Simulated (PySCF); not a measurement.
# SbH2I (SMILES [H][Sb]([H])[I]): levels of theory compared

Aim: a comparison of 6 runs (B2PLYP/STO-3G, PBE/STO-3G, r2SCAN/STO-3G, MP2/STO-3G, UMP2/STO-3G, UCCSD(T)/STO-3G) of SbH2I. Input form: a Python script.

Program for the calculation: PySCF 2.14.0.

4 further runs of the same task are left out: 4 set aside as unsound or not needed.

## Step 1: The system as given

SbH2I has 4 atoms, charge 0, and is taken as a singlet. SMILES: `[H][Sb]([H])[I]`. The Sb1–H3 distance was set to 2.554 Å, away from the relaxed value. At this shape a bond of the SMILES string is far longer than usual.

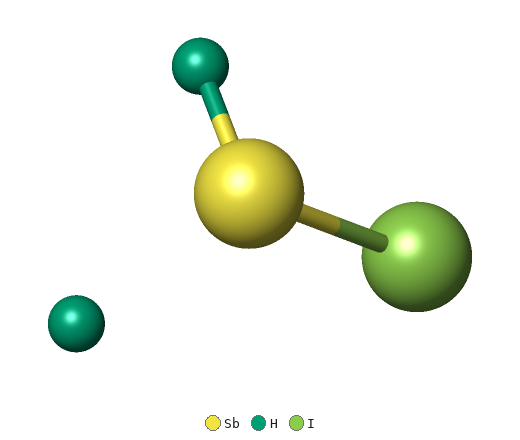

Viewed from a chosen angle; antimony yellow, hydrogen teal, iodine green.

## Step 2: The energy at B2PLYP/STO-3G (run 1)

calc.py

```python
from pyscf import gto, dft, mp

system = gto.Mole()
system.atom = '''
Sb     0.807127    -0.768680     2.627704
H      3.410205    -0.814449     0.736542
H     -1.029693     2.619803    -0.276183
I     -1.350865    -4.425073    -0.184246
'''
system.charge = 0
system.max_memory = 1860
system.verbose = 3
system.basis = 'sto-3g'
system.unit = 'bohr'
system.build()

ks = dft.RKS(system)
ks.xc = '0.53*HF + 0.47*B88, 0.73*LYP'
ks.conv_tol = 1e-10
ks.grids.level = 5
ks.kernel()
if not ks.converged:
    ks = ks.newton().run(ks.mo_coeff, ks.mo_occ)

pt = mp.MP2(ks, frozen=36).run()
energy = ks.e_tot + 0.27 * pt.e_corr
print('PT2 part  %.8f' % (0.27 * pt.e_corr))
print('E = %.10f Eh' % energy)
```

The run is started by

```console
$ OMP_NUM_THREADS=1 python calc.py
```

Standard output:

```text
converged SCF energy = -13106.3707241598
E(RMP2) = -13106.4600985773  E_corr = -0.0893744175143532
E(SCS-RMP2) = -13106.4759455915  E_corr = -0.105221431708275
PT2 part  -0.02413109
E = -13106.3948552525 Eh
```

It took 4.2 s on 1 thread of Arm Neoverse V1, shared host; peak memory 0.3 GiB.

## Step 3: A single-point energy at PBE/STO-3G (run 2)

calc.py

```python
from pyscf import gto, dft

mol = gto.M(
    atom='''
Sb     0.807127    -0.768680     2.627704
H      3.410205    -0.814449     0.736542
H     -1.029693     2.619803    -0.276183
I     -1.350865    -4.425073    -0.184246
''',
    basis='sto-3g',
    verbose=3,
    spin=0,
    max_memory=1860,
    unit='bohr',
)

ks = dft.RKS(mol)
ks.xc = 'pbe'
ks.grids.level = 5
ks.conv_tol = 1e-10
ks.kernel()
if not ks.converged:
    ks = ks.newton().run(ks.mo_coeff, ks.mo_occ)

e_final = ks.e_tot
print('Final energy', e_final)
```

The run is started by

```console
$ OMP_NUM_THREADS=1 python calc.py
```

Standard output:

```text
converged SCF energy = -13106.1446036752
Final energy -13106.144603675237
```

Wall time 6 s (1 thread of Arm Neoverse V1, shared host); peak memory 0.3 GiB.

Runs 3 to 5 aren't shown in full; the table further down has their settings and results.

## Step 4: A single-point energy at UCCSD(T)/STO-3G (run 6)

input.py

```python
from pyscf import gto, cc

molecule = gto.M(
    atom='''
Sb       0.427113      -0.406768       1.390521
H        1.804603      -0.430988       0.389761
H       -0.544890       1.386340      -0.146150
I       -0.714847      -2.341648      -0.097499
''',
    verbose=4,
    max_memory=1860,
    basis='sto-3g',
)

myscf = molecule.UHF()
myscf.conv_tol = 1e-10
myscf.kernel()
if not myscf.converged:
    myscf = myscf.newton().run(myscf.mo_coeff, myscf.mo_occ)
for _ in range(3):
    mo, _, stable, _ = myscf.stability(return_status=True)
    if stable:
        break
    myscf.kernel(myscf.make_rdm1(mo, myscf.mo_occ))

mycc = cc.CCSD(myscf, frozen=36)
mycc.kernel()
e_t = mycc.ccsd_t()
e_tot = mycc.e_tot + e_t
print('Final energy', e_tot)
```

The run is started by

```console
$ OMP_NUM_THREADS=1 python input.py
```

Standard output:

```text
PySCF version 2.14.0

[... 92 lines left out ...]
converged SCF energy = -13103.1090414363  <S^2> = 1.3962165e-11  2S+1 = 1
[... 68 lines left out ...]
converged SCF energy = -13103.1530686575  <S^2> = 0.77320745  2S+1 = 2.0230743
[... 14 lines left out ...]
Init t2, MP2 energy = -0.0259524409583318
[... 22 lines left out ...]
UCCSD converged
[... 2 lines left out ...]
Final energy -13103.215560496708
```

Run time: 3.9 s. Hardware: 1 thread of Arm Neoverse V1, shared host; peak memory 0.13 GiB.

## Step 5: Overview of the runs

```
run            level  frozen core orbitals  integration grid    energy (Eh)  dipole moment (D) of the reference  HOMO energy (eV)  LUMO energy (eV)  wall time
  1    B2PLYP/STO-3G                    36                 5  -13106.394855                                1.87             -5.19              1.34      4.2 s
  2       PBE/STO-3G                     –                 5  -13106.144604                                1.55             -3.52             -0.63        6 s
  3    r2SCAN/STO-3G                     –                 5  -13107.766461                                1.62             -3.74             -0.60      9.3 s
  4       MP2/STO-3G                    36                 –  -13103.171518                                2.11             -6.44              3.53      1.4 s
  5      UMP2/STO-3G                    36                 –  -13103.179021                                2.17             -6.41              3.83        3 s
  6  UCCSD(T)/STO-3G                    36                 –  -13103.215560                                2.17             -6.41              3.83      3.9 s
```

## Step 6: Outcome

```
                                           quantity            value
                                run 6: total energy  -13103.21556 Eh
        run 6: dipole moment (Hartree–Fock density)           2.17 D
         run 6: HOMO energy (Hartree–Fock orbitals)         -6.41 eV
         run 6: LUMO energy (Hartree–Fock orbitals)          3.83 eV
       run 6: HOMO–LUMO gap (Hartree–Fock orbitals)         10.24 eV
run 6: correlation energy (36 core orbitals frozen)        -62.5 mEh
                              run 6: (T) correction        -1.05 mEh
           run 6: ⟨S²⟩ of the reference determinant            0.773
                               run 6: T1 diagnostic            0.049
```

In words: Over runs 1, 2, 3 the dipole moment (its size) runs from 1.55 D (PBE/STO-3G) to 1.87 D (B2PLYP/STO-3G). A double hybrid's value is that of its SCF part. Over runs 1, 2, 3 the HOMO–LUMO gap runs from 2.89 eV (PBE/STO-3G) to 6.54 eV (B2PLYP/STO-3G). Totals of different functionals can't be ranked against each other. In runs 1, 2, 3, 4, 5, 6 the basis is minimal, so the values are rough. In runs 1, 2, 3, 4, 5, 6 relativity is left out where basis or elements ask for it. Spin contamination of the reference: run 5 ⟨S²⟩ = 0.77, run 6 ⟨S²⟩ = 0.77. Where it is this large, the reference is a mixture of spin states, and values that rest on it are in doubt. All runs together took 28 s, the longest 9.3 s.
